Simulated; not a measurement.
# Layer-resolved density of states of three layers of 1T-HfS₂

The density of states of three layers of 1T-HfS₂, projected onto the atoms of each layer (PBE-D3(BJ), 18 × 18 k-points in the plane). Symbols along the top name the layers, the dashed line is the valence edge. The brightest or darkest 1 % of values share one colour.

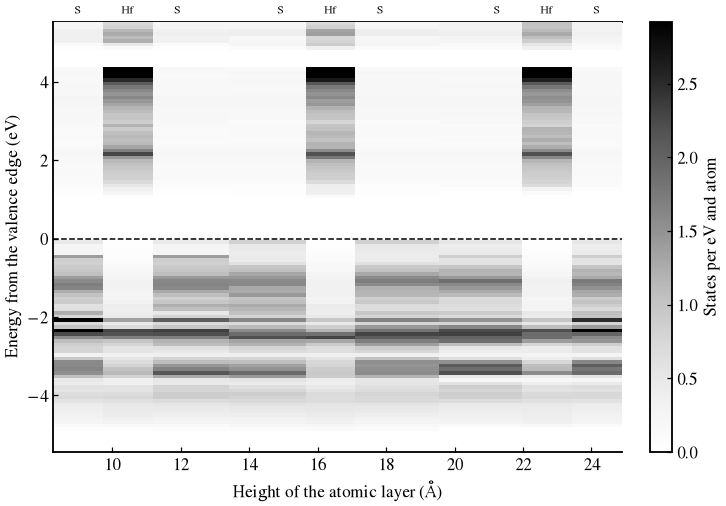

On this mesh of k-points the gap is 1.01 eV, and no layer has states in it. In the top 1 eV of the valence band six of the S layers have the most states per atom (0.74 per eV), in the lowest 1 eV of the conduction band the Hf layers at 10.5, 16.4 and 22.7 Å (0.66). Spin–orbit coupling is left out.

Unless a measurement is named, the values are calculated.

Cost of the run (SCF, bands and DOS, PBE-D3(BJ), HfS2, 9 atoms, k-mesh 18×18×1, cutoff 420 eV): 60 s of wall time on 4 threads of Arm Neoverse V1, shared host.
